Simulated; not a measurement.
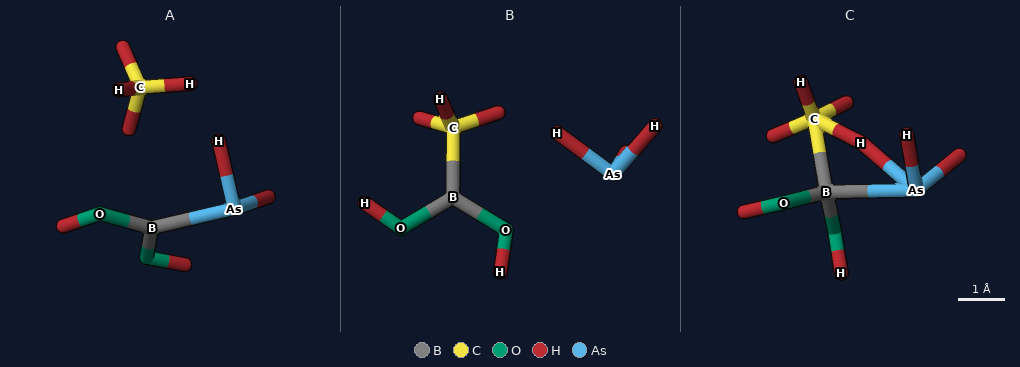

Three geometries of CH8AsBO2: a saddle point and the two minima that it joins, in shuffled order. Style: stick. Shown at a tilt. Sticks join atoms that are closer than about 1.2 times the sum of their covalent radii (a little more with hydrogen).

Stationary points at PBE0-D4/def2-TZVP, single-point energies with CCSD(T)/CBS (def2-TZVPP where no basis is named). The energies are electronic, without zero-point or thermal terms, and both ends are the minima reached downhill from the saddle, with any fragments still in contact. CCSD(T)/CBS stands for a frozen-core estimate: MP2 correlation extrapolated from def2-TZVPP and def2-QZVPP, CCSD(T) minus MP2 from the smaller set.

### Which frame is the transition state, what reaction does it lead through, and what barrier is to be expected?

Frame C is the saddle point. Counted by bonded pieces, B holds AsH₃ + CH₅BO₂ and A holds BAsH₄O₂ + CH₄. From B over the saddle to A, bonds form: As–B (4.03 → 2.29 → 2.06 Å), C–H (3.36 → 1.43 → 1.09 Å). Bonds break: B–C (1.57 → 1.78 → 3.57 Å), As–H (1.52 → 1.93 → 3.90 Å). The saddle has one imaginary mode, 1034i cm⁻¹. With CCSD(T)/CBS the barrier is 2.40 eV from B and 2.47 eV from A, and A lies 0.06 eV below B.

Time and hardware: 3 of the runs behind this (PBE0-D4/def2-TZVP vibrational analysis; inputs of 13 atoms) took 2.3 to 2.5 min of wall time each, on 8 threads of Arm Neoverse V1. Launch command: `dft run in.yaml --threads 8 --pin off --events-out ev --progress --plain --max-ram 19148MiB`. The hosts were shared, so the times are rough. The program was a development build.
